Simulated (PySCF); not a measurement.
## AlNH$_{3}$BrO: property calculation

AlNH$_{3}$BrO, SMILES [NH2][Al]([OH])[Br], computed with CCSD/ANO-RCC-MB, RHF, sfX2C (PySCF 2.14.0).

The geometry comes from this level: PBE0-D4/def2-TZVP.

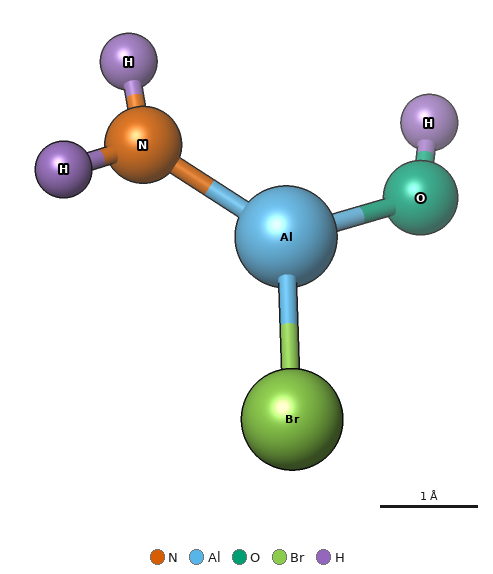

**Figure 1.** The structure as given in the input (ball-and-stick view, seen at a tilt). Sticks mark near contacts. Bond lengths as drawn: Al–Br 2.24 Å, Al–N 1.76 Å, Al–O 1.69 Å, H–N 1.01 Å and H–O 0.95 Å.

## The input (input.py)
```python
import numpy
from pyscf import gto, scf, cc, lo

mol = gto.M(
    atom='''
N     -0.881368     2.135013     0.179146
Al    -0.188784    -1.068829    -0.330891
O      2.615003    -2.428676     0.333348
Br    -3.208377    -3.553252    -1.974575
H      0.308403     3.430609     0.901210
H     -2.565303     2.920761    -0.226956
H      4.036266    -1.563937     1.032546
''',
    max_memory=1860,
    unit='bohr',
    verbose=3,
    charge=0,
    spin=0,
    basis='ano-rcc-mb',
)

hf = mol.RHF()
hf = hf.x2c()
hf.conv_tol = 1e-10
hf.kernel()
if not hf.converged:
    hf = hf.newton().run(hf.mo_coeff, hf.mo_occ)

mycc = cc.CCSD(hf)
mycc.kernel()
etot = mycc.e_tot
print('E = %.10f Eh' % etot)
dip = hf.dip_moment()
pop, q = hf.mulliken_pop()
quad = hf.quad_moment()
occ = hf.mo_coeff[:, hf.mo_occ > 0]
iaos = lo.vec_lowdin(lo.iao.iao(mol, occ), hf.get_ovlp())
c = iaos.T @ hf.get_ovlp() @ occ
pop_iao, q_iao = scf.hf.mulliken_pop(lo.iao.reference_mol(mol), (c * hf.mo_occ[hf.mo_occ > 0]) @ c.T, numpy.eye(c.shape[0]), verbose=0)
print('IAO charges', numpy.round(q_iao, 4))
dm_corr = mycc.make_rdm1(ao_repr=True)
dip_corr = hf.dip_moment(mol, dm_corr)
```

Launched with:
```bash
OMP_NUM_THREADS=1 python input.py
```

## Output
```
converged SCF energy = -2977.90134867228
E(CCSD) = -2978.045895355852  E_corr = -0.1445466835682332
E = -2978.0458953559 Eh
Dipole moment(X, Y, Z, Debye):  1.66067,  3.93087,  1.50444
 ** Mulliken pop  **
pop of  0 N 1s            2.00044
pop of  0 N 2s            1.57249
pop of  0 N 2px           1.22484
pop of  0 N 2py           1.32506
pop of  0 N 2pz           1.72916
pop of  1 Al 1s           2.00004
pop of  1 Al 2s           1.99297
pop of  1 Al 3s           0.58964
pop of  1 Al 2px          1.99970
pop of  1 Al 2py          1.99956
pop of  1 Al 2pz          1.99995
pop of  1 Al 3px          0.29138
pop of  1 Al 3py          0.34358
pop of  1 Al 3pz          0.33143
pop of  2 O 1s            2.00025
pop of  2 O 2s            1.82829
pop of  2 O 2px           1.44769
pop of  2 O 2py           1.80895
pop of  2 O 2pz           1.82036
pop of  3 Br 1s           2.00000
pop of  3 Br 2s           2.00000
pop of  3 Br 3s           1.99206
pop of  3 Br 4s           1.97332
pop of  3 Br 2px          2.00000
pop of  3 Br 2py          2.00000
pop of  3 Br 2pz          2.00000
pop of  3 Br 3px          2.00012
pop of  3 Br 3py          2.00009
pop of  3 Br 3pz          2.00005
pop of  3 Br 4px          1.77138
pop of  3 Br 4py          1.82636
pop of  3 Br 4pz          1.88280
pop of  3 Br 3dxy         2.00001
pop of  3 Br 3dyz         2.00000
pop of  3 Br 3dz^2        2.00000
pop of  3 Br 3dxz         2.00000
pop of  3 Br 3dx2-y2      1.99999
pop of  4 H 1s            0.78595
pop of  5 H 1s            0.77663
pop of  6 H 1s            0.68546
 ** Mulliken atomic charges  **
charge of    0N =     -0.85198
charge of    1Al =      1.45176
charge of    2O =     -0.90554
charge of    3Br =     -0.44619
charge of    4H =      0.21405
charge of    5H =      0.22337
charge of    6H =      0.31454
Traceless quadrupole moment (Debye*A):

IAO charges [-0.6731  0.9693 -0.655  -0.2669  0.1855  0.1931  0.2471]
Dipole moment(X, Y, Z, Debye):  1.67467,  4.12073,  1.55408
```

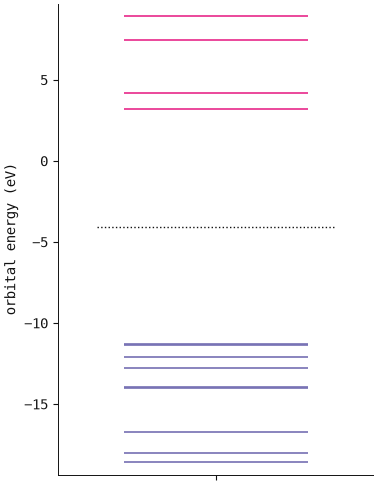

**Figure 2.** Orbital energies near the frontier (SCF reference); the dotted line parts filled from empty levels, and levels within 0.02 eV of each other stand side by side. Highest filled −11.31 eV, lowest empty 3.21 eV, 14.52 eV apart.

## Results in brief

```csv
quantity,value
outcome,converged
total energy,−2978.045895 hartree
SCF energy,−2977.901349 hartree
correlation energy,−0.144547 hartree
basis functions,40
T1 diagnostic,0.011
HOMO of the SCF reference,−11.31 eV
LUMO of the SCF reference,3.21 eV
hardware,"1 thread of Arm Neoverse V1, 24 GiB of memory available, shared host"
wall time,9.3 s
peak memory,0.17 GiB
```
